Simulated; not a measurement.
**FeSi16: geometry relaxation (part 3 of 3)**

FeSi16 (defect cell, 17 atoms in the cell); DFT r2SCAN, scalar-relativistic, plane waves, PAW, PAW set soft_1, spin-polarised; cutoff 500 eV, 2×2×2 k-mesh, Gaussian smearing of 0.05 eV, collinear spins. It belongs to a series of runs on one base structure; here: end point B relaxed.

Geometry of the input (Å; fractional positions):
```
0.0000  5.4300  5.4300
5.4300  0.0000  5.4300
5.4300  5.4300  0.0000
Si 0.0000  0.0000  0.0000
Si 0.1250  0.1250  0.1250
Si -0.0000  0.0000  0.5000
Si 0.1250  0.1250  0.6250
Si -0.0000  0.5000  0.0000
Si 0.1250  0.6250  0.1250
Si -0.0000  0.5000  0.5000
Si 0.1250  0.6250  0.6250
Si 0.5000  -0.0000  0.0000
Si 0.6250  0.1250  0.1250
Si 0.5000  0.0000  0.5000
Si 0.6250  0.1250  0.6250
Si 0.5000  0.5000  0.0000
Si 0.6250  0.6250  0.1250
Si 0.5000  0.5000  0.5000
Si 0.6250  0.6250  0.6250
Fe 0.3815  0.8686  0.3852
```

### Trajectory as extended XYZ, continued
```
17
Lattice="0.0000 5.4300 5.4300 5.4300 0.0000 5.4300 5.4300 5.4300 0.0000" Properties=species:S:1:pos:R:3:forces:R:3 step=5 energy=-14708.02810
Si   -0.0027    0.0043   -0.0045    0.0010   0.0007   0.0037
Si    1.3571    1.3467    1.3573    0.0041   0.0021  -0.0041
Si    2.7146    2.7248   -0.0002   -0.0009  -0.0071  -0.0032
Si    4.0958    4.0789    1.3696   -0.0036   0.0037   0.0122
Si    2.7187    0.0049    2.7170   -0.0038   0.0006  -0.0010
Si    4.0735    1.3481    4.0710    0.0021   0.0003  -0.0019
Si    5.4252    2.6951    2.7184    0.0011   0.0027  -0.0013
Si    6.7773    4.0764    4.0478   -0.0082   0.0005   0.0017
Si   -0.0001    2.7241    2.7143   -0.0072  -0.0073   0.0046
Si    1.3709    4.0779    4.0946    0.0129   0.0104  -0.0095
Si    2.7473    5.4430    2.7459   -0.0070  -0.0147  -0.0021
Si    4.0762    6.8252    4.0767    0.0055   0.0192   0.0012
Si    2.7207    2.6947    5.4226   -0.0020   0.0005   0.0019
Si    4.0487    4.0753    6.7759    0.0070   0.0074  -0.0089
Si    5.4034    5.4373    5.4023   -0.0008  -0.0126   0.0029
Si    6.7907    6.7871    6.7881   -0.0010  -0.0054   0.0054
Fe    6.7908    4.1195    6.7910    0.0008  -0.0010  -0.0015
17
Lattice="0.0000 5.4300 5.4300 5.4300 0.0000 5.4300 5.4300 5.4300 0.0000" Properties=species:S:1:pos:R:3:forces:R:3 step=6 energy=-14708.02818
Si   -0.0026    0.0038   -0.0038    0.0005   0.0005  -0.0008
Si    1.3576    1.3473    1.3567    0.0008  -0.0006   0.0001
Si    2.7147    2.7254   -0.0006   -0.0028  -0.0019  -0.0014
Si    4.0956    4.0789    1.3712   -0.0010   0.0025   0.0032
Si    2.7178    0.0046    2.7166    0.0002   0.0009  -0.0013
Si    4.0731    1.3471    4.0714   -0.0010   0.0002   0.0016
Si    5.4247    2.6940    2.7185   -0.0009  -0.0010  -0.0004
Si    6.7760    4.0760    4.0473   -0.0001   0.0005   0.0005
Si    0.0004    2.7252    2.7137   -0.0020  -0.0009  -0.0021
Si    1.3724    4.0788    4.0944    0.0035   0.0022  -0.0008
Si    2.7481    5.4431    2.7468   -0.0041  -0.0037  -0.0028
Si    4.0773    6.8277    4.0766    0.0030   0.0043   0.0012
Si    2.7200    2.6938    5.4232    0.0000  -0.0002  -0.0011
Si    4.0485    4.0759    6.7748    0.0002   0.0003  -0.0004
Si    5.4029    5.4367    5.4016    0.0004  -0.0048   0.0017
Si    6.7903    6.7855    6.7889    0.0023  -0.0004   0.0016
Fe    6.7914    4.1194    6.7904    0.0011   0.0021   0.0011
17
Lattice="0.0000 5.4300 5.4300 5.4300 0.0000 5.4300 5.4300 5.4300 0.0000" Properties=species:S:1:pos:R:3:forces:R:3 step=7 energy=-14708.02819
Si   -0.0026    0.0035   -0.0038   -0.0009  -0.0006  -0.0004
Si    1.3576    1.3471    1.3563    0.0005   0.0002   0.0006
Si    2.7144    2.7254   -0.0007   -0.0024   0.0000  -0.0026
Si    4.0953    4.0792    1.3717   -0.0003   0.0010   0.0013
Si    2.7176    0.0045    2.7164   -0.0005   0.0001   0.0001
Si    4.0726    1.3467    4.0717    0.0007   0.0002  -0.0003
Si    5.4241    2.6935    2.7185   -0.0007   0.0000  -0.0009
Si    6.7756    4.0758    4.0469    0.0019  -0.0010   0.0004
Si    0.0006    2.7255    2.7131   -0.0024  -0.0009  -0.0027
Si    1.3729    4.0792    4.0941    0.0009   0.0012   0.0001
Si    2.7484    5.4436    2.7473   -0.0005   0.0025  -0.0018
Si    4.0783    6.8286    4.0769    0.0016  -0.0009   0.0024
Si    2.7196    2.6936    5.4231   -0.0008  -0.0007  -0.0008
Si    4.0482    4.0758    6.7744    0.0001  -0.0008   0.0024
Si    5.4030    5.4361    5.4018   -0.0004  -0.0002  -0.0016
Si    6.7904    6.7853    6.7892    0.0021  -0.0004   0.0027
Fe    6.7920    4.1198    6.7907    0.0009   0.0003   0.0011
17
Lattice="0.0000 5.4300 5.4300 5.4300 0.0000 5.4300 5.4300 5.4300 0.0000" Properties=species:S:1:pos:R:3:forces:R:3 step=8 energy=-14708.02822
Si   -0.0032    0.0029   -0.0042   -0.0019  -0.0018  -0.0017
Si    1.3573    1.3467    1.3557   -0.0001   0.0004   0.0020
Si    2.7137    2.7253   -0.0010   -0.0046   0.0012  -0.0040
Si    4.0942    4.0800    1.3724    0.0007   0.0017   0.0000
Si    2.7171    0.0045    2.7160    0.0002  -0.0005   0.0007
Si    4.0722    1.3466    4.0715    0.0007   0.0003  -0.0005
Si    5.4232    2.6933    2.7179   -0.0013  -0.0012  -0.0013
Si    6.7755    4.0751    4.0462    0.0055  -0.0015  -0.0004
Si    0.0005    2.7255    2.7122   -0.0031   0.0005  -0.0058
Si    1.3736    4.0802    4.0931   -0.0002   0.0006   0.0013
Si    2.7492    5.4452    2.7482    0.0006   0.0091  -0.0011
Si    4.0805    6.8294    4.0787    0.0017  -0.0065   0.0036
Si    2.7187    2.6934    5.4224   -0.0018  -0.0009  -0.0010
Si    4.0474    4.0753    6.7743   -0.0008  -0.0028   0.0058
Si    5.4037    5.4346    5.4026   -0.0021   0.0038  -0.0035
Si    6.7909    6.7851    6.7900    0.0047   0.0002   0.0039
Fe    6.7934    4.1202    6.7919    0.0020  -0.0026   0.0021
17
Lattice="0.0000 5.4300 5.4300 5.4300 0.0000 5.4300 5.4300 5.4300 0.0000" Properties=species:S:1:pos:R:3:forces:R:3 step=9 energy=-14708.02830
Si   -0.0041    0.0023   -0.0052   -0.0039  -0.0031  -0.0022
Si    1.3568    1.3460    1.3549    0.0006   0.0008   0.0033
Si    2.7127    2.7249   -0.0015   -0.0079   0.0016  -0.0063
Si    4.0927    4.0811    1.3731    0.0006   0.0029   0.0004
Si    2.7167    0.0045    2.7155   -0.0003  -0.0009   0.0017
Si    4.0714    1.3467    4.0712    0.0020   0.0006  -0.0013
Si    5.4221    2.6932    2.7170   -0.0019  -0.0015  -0.0027
Si    6.7755    4.0743    4.0453    0.0087  -0.0021  -0.0001
Si    0.0003    2.7254    2.7110   -0.0047  -0.0004  -0.0100
Si    1.3743    4.0814    4.0915   -0.0003   0.0021   0.0015
Si    2.7503    5.4475    2.7493    0.0002   0.0146  -0.0033
Si    4.0833    6.8301    4.0811    0.0023  -0.0094   0.0064
Si    2.7176    2.6936    5.4216   -0.0032  -0.0024  -0.0017
Si    4.0466    4.0747    6.7743   -0.0007  -0.0031   0.0094
Si    5.4050    5.4327    5.4038   -0.0023   0.0057  -0.0053
Si    6.7918    6.7851    6.7911    0.0072  -0.0006   0.0072
Fe    6.7953    4.1200    6.7936    0.0035  -0.0049   0.0030
17
Lattice="0.0000 5.4300 5.4300 5.4300 0.0000 5.4300 5.4300 5.4300 0.0000" Properties=species:S:1:pos:R:3:forces:R:3 step=10 energy=-14708.02852
Si   -0.0056    0.0011   -0.0066   -0.0063  -0.0058  -0.0043
Si    1.3560    1.3444    1.3536    0.0006   0.0019   0.0058
Si    2.7109    2.7241   -0.0023   -0.0128   0.0016  -0.0091
Si    4.0899    4.0829    1.3742    0.0010   0.0058  -0.0001
Si    2.7161    0.0047    2.7150    0.0001  -0.0021   0.0027
Si    4.0705    1.3472    4.0708    0.0030   0.0009  -0.0018
Si    5.4203    2.6932    2.7153   -0.0029  -0.0033  -0.0044
Si    6.7756    4.0730    4.0439    0.0138  -0.0017   0.0002
Si   -0.0001    2.7248    2.7089   -0.0065  -0.0014  -0.0162
Si    1.3754    4.0835    4.0888   -0.0010   0.0038   0.0025
Si    2.7519    5.4514    2.7509   -0.0017   0.0240  -0.0068
Si    4.0879    6.8312    4.0851    0.0035  -0.0141   0.0099
Si    2.7156    2.6938    5.4202   -0.0056  -0.0040  -0.0023
Si    4.0452    4.0737    6.7744   -0.0007  -0.0040   0.0147
Si    5.4071    5.4295    5.4060   -0.0026   0.0100  -0.0071
Si    6.7932    6.7851    6.7929    0.0123  -0.0022   0.0114
Fe    6.7984    4.1195    6.7965    0.0057  -0.0093   0.0049
17
Lattice="0.0000 5.4300 5.4300 5.4300 0.0000 5.4300 5.4300 5.4300 0.0000" Properties=species:S:1:pos:R:3:forces:R:3 step=11 energy=-14708.02887
Si   -0.0082   -0.0008   -0.0092   -0.0064  -0.0061  -0.0026
Si    1.3547    1.3416    1.3518   -0.0042   0.0036   0.0035
Si    2.7080    2.7226   -0.0034   -0.0091   0.0052  -0.0062
Si    4.0856    4.0859    1.3758    0.0077   0.0018  -0.0102
Si    2.7154    0.0048    2.7143    0.0001  -0.0049   0.0048
Si    4.0690    1.3482    4.0702    0.0041  -0.0013  -0.0041
Si    5.4175    2.6935    2.7127   -0.0014  -0.0006  -0.0014
Si    6.7757    4.0713    4.0419    0.0144  -0.0044   0.0005
Si   -0.0007    2.7237    2.7056   -0.0021   0.0004  -0.0145
Si    1.3769    4.0868    4.0845   -0.0117  -0.0009   0.0100
Si    2.7541    5.4575    2.7533    0.0034   0.0309  -0.0047
Si    4.0950    6.8329    4.0913   -0.0016  -0.0213   0.0090
Si    2.7125    2.6945    5.4180   -0.0031  -0.0023  -0.0005
Si    4.0433    4.0723    6.7746   -0.0010  -0.0075   0.0158
Si    5.4106    5.4250    5.4095   -0.0025   0.0204  -0.0098
Si    6.7957    6.7852    6.7958    0.0082  -0.0005   0.0073
Fe    6.8031    4.1183    6.8010    0.0051  -0.0124   0.0031
17
Lattice="0.0000 5.4300 5.4300 5.4300 0.0000 5.4300 5.4300 5.4300 0.0000" Properties=species:S:1:pos:R:3:forces:R:3 step=12 energy=-14708.02889
Si   -0.0138   -0.0013   -0.0154    0.0034   0.0004   0.0087
Si    1.3512    1.3360    1.3496   -0.0060   0.0030  -0.0057
Si    2.7041    2.7185   -0.0037    0.0131   0.0076   0.0014
Si    4.0807    4.0910    1.3745    0.0085  -0.0168  -0.0148
Si    2.7148    0.0033    2.7131   -0.0013  -0.0009   0.0044
Si    4.0660    1.3516    4.0663    0.0021  -0.0010  -0.0054
Si    5.4148    2.6973    2.7095    0.0054   0.0101   0.0044
Si    6.7779    4.0697    4.0421   -0.0036  -0.0114  -0.0036
Si   -0.0023    2.7187    2.7027    0.0034   0.0049   0.0102
Si    1.3758    4.0910    4.0791   -0.0170  -0.0147   0.0098
Si    2.7552    5.4659    2.7541    0.0183   0.0127   0.0127
Si    4.1024    6.8307    4.1004   -0.0109  -0.0131  -0.0042
Si    2.7099    2.6982    5.4144    0.0053   0.0046   0.0043
Si    4.0437    4.0698    6.7764   -0.0040  -0.0098  -0.0012
Si    5.4180    5.4221    5.4168   -0.0008   0.0164  -0.0060
Si    6.8006    6.7892    6.7997   -0.0153   0.0073  -0.0112
Fe    6.8090    4.1118    6.8082   -0.0004   0.0004  -0.0039
17
Lattice="0.0000 5.4300 5.4300 5.4300 0.0000 5.4300 5.4300 5.4300 0.0000" Properties=species:S:1:pos:R:3:forces:R:3 step=13 energy=-14708.02889
Si   -0.0138   -0.0013   -0.0154    0.0035   0.0004   0.0087
Si    1.3512    1.3360    1.3496   -0.0060   0.0030  -0.0057
Si    2.7041    2.7185   -0.0037    0.0131   0.0075   0.0013
Si    4.0807    4.0910    1.3745    0.0085  -0.0169  -0.0148
Si    2.7148    0.0033    2.7131   -0.0013  -0.0008   0.0043
Si    4.0660    1.3516    4.0663    0.0021  -0.0010  -0.0054
Si    5.4148    2.6973    2.7095    0.0054   0.0102   0.0043
Si    6.7779    4.0697    4.0421   -0.0036  -0.0114  -0.0036
Si   -0.0023    2.7187    2.7027    0.0034   0.0048   0.0103
Si    1.3758    4.0910    4.0791   -0.0170  -0.0147   0.0098
Si    2.7552    5.4659    2.7541    0.0183   0.0128   0.0128
Si    4.1024    6.8307    4.1004   -0.0108  -0.0131  -0.0041
Si    2.7099    2.6982    5.4144    0.0053   0.0047   0.0043
Si    4.0437    4.0698    6.7764   -0.0040  -0.0098  -0.0011
Si    5.4180    5.4221    5.4168   -0.0008   0.0165  -0.0060
Si    6.8006    6.7892    6.7997   -0.0153   0.0074  -0.0112
Fe    6.8090    4.1118    6.8082   -0.0005   0.0005  -0.0040
17
Lattice="0.0000 5.4300 5.4300 5.4300 0.0000 5.4300 5.4300 5.4300 0.0000" Properties=species:S:1:pos:R:3:forces:R:3 step=14 energy=-14708.02909
Si   -0.0113   -0.0003   -0.0126   -0.0018  -0.0005  -0.0004
Si    1.3523    1.3389    1.3512    0.0028  -0.0017   0.0011
Si    2.7066    2.7196   -0.0036   -0.0003   0.0008  -0.0023
Si    4.0834    4.0882    1.3731   -0.0004  -0.0006   0.0030
Si    2.7154    0.0040    2.7141   -0.0012   0.0008   0.0003
Si    4.0682    1.3508    4.0672    0.0012   0.0008  -0.0009
Si    5.4169    2.6975    2.7113   -0.0008   0.0014  -0.0023
Si    6.7780    4.0707    4.0432    0.0017  -0.0009  -0.0012
Si   -0.0024    2.7196    2.7054   -0.0028   0.0000   0.0003
Si    1.3743    4.0881    4.0822    0.0021   0.0009  -0.0010
Si    2.7532    5.4621    2.7520    0.0040  -0.0004   0.0029
Si    4.0971    6.8283    4.0958   -0.0008  -0.0008   0.0004
Si    2.7124    2.6977    5.4157   -0.0021  -0.0005  -0.0012
Si    4.0444    4.0706    6.7768   -0.0005   0.0006   0.0025
Si    5.4154    5.4251    5.4143   -0.0023  -0.0015  -0.0035
Si    6.7982    6.7896    6.7969    0.0002  -0.0002   0.0025
Fe    6.8058    4.1126    6.8048    0.0008   0.0019  -0.0002
17
Lattice="0.0000 5.4300 5.4300 5.4300 0.0000 5.4300 5.4300 5.4300 0.0000" Properties=species:S:1:pos:R:3:forces:R:3 step=15 energy=-14708.02910
Si   -0.0115    0.0000   -0.0125    0.0011  -0.0004  -0.0003
Si    1.3525    1.3391    1.3512   -0.0012   0.0012   0.0004
Si    2.7066    2.7200   -0.0039   -0.0008   0.0001  -0.0001
Si    4.0835    4.0881    1.3732   -0.0002   0.0018  -0.0004
Si    2.7154    0.0048    2.7144    0.0000  -0.0014  -0.0013
Si    4.0685    1.3516    4.0672   -0.0008  -0.0008   0.0007
Si    5.4172    2.6974    2.7104    0.0000  -0.0020   0.0005
Si    6.7782    4.0704    4.0424    0.0002   0.0015   0.0015
Si   -0.0026    2.7201    2.7053    0.0000   0.0006  -0.0009
Si    1.3744    4.0883    4.0825    0.0001   0.0002  -0.0001
Si    2.7541    5.4617    2.7530   -0.0019   0.0005  -0.0013
Si    4.0974    6.8288    4.0961    0.0010  -0.0019   0.0003
Si    2.7116    2.6972    5.4160   -0.0002  -0.0001   0.0006
Si    4.0435    4.0705    6.7770    0.0015  -0.0001  -0.0002
Si    5.4148    5.4239    5.4136   -0.0001   0.0002   0.0006
Si    6.7981    6.7881    6.7971    0.0016   0.0010  -0.0004
Fe    6.8062    4.1133    6.8048   -0.0003  -0.0002   0.0003
```

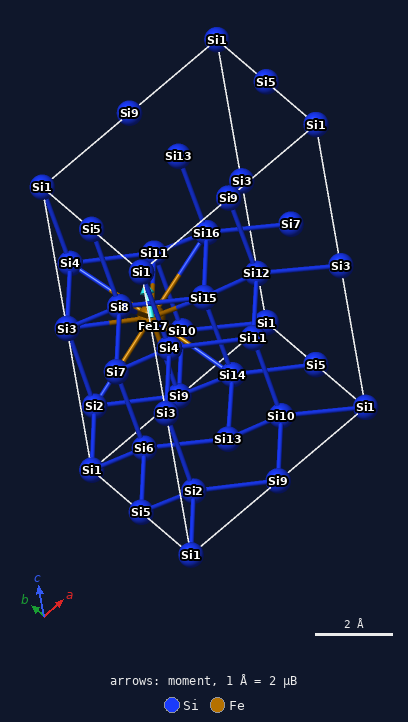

Figure 1. Magnetic moments of the sites as teal arrows (ball-and-stick view of the cell of the calculation, seen slightly off an axis; bonded neighbours outside the cell are drawn too; atoms are numbered from 1 in the order of the input); small moments hardly show. The run is collinear, so the axis drawn is arbitrary. Site moments: Fe17 (1.98 μB). They are counted near the atoms and needn't add up to the moment of the cell.

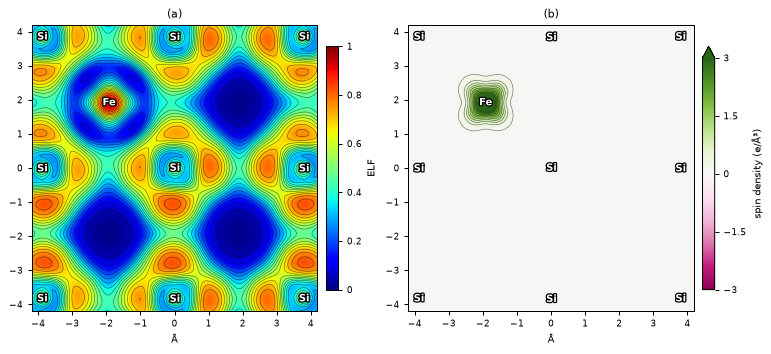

Figure 2. (a) electron localisation function; (b) spin density (up minus down) on the (101) plane of the calculation cell. The strong features right at Fe lie inside the PAW spheres (semicore, d or f shells) and say nothing about bonding. The largest spin moments sit on Fe: +2.0 μB in one cell of 17 atoms. The cell of the calculation (17 atoms) carries 2.2 μB net. In a PAW calculation such maps are meaningful between the atoms, not at the nuclei.

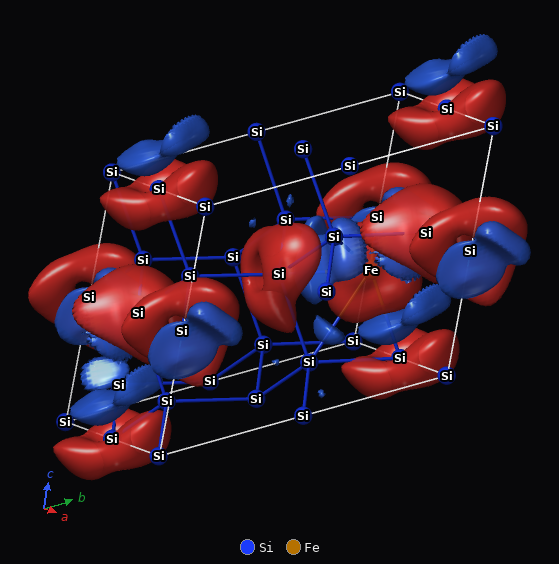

Figure 3. Isosurfaces of the spin density (up minus down) at +0.008 (red) and −0.008 e/Å³ (blue), seen slightly off an axis. Sticks mark near contacts. The outline is the calculation cell. The largest spin moments sit on Fe: +2.0 μB in one cell of 17 atoms. The cell of the calculation (17 atoms) carries 2.2 μB net.

### Results in brief

- outcome: converged
- electrons treated: 80
- free energy: −14708.0291 eV
- Fermi energy: 7.254 eV
- net moment of the cell: 2.25 μB
- integrated absolute moment: 2.95 μB
- final volume: 320.21 Å³
- largest force (length of the vector) at the end: 0.002 eV/Å
- wall time: 3 min (CPU time 12 min)
- peak memory: 2.1 GiB

### Remarks

The electronic state found may not be the lowest one. The k-point mesh may be coarse for a cell of this size, so the results may not be converged.

Hardware used: 4 threads of AMD EPYC 9R45 (Zen 5). The host was shared, and the program was a development build.
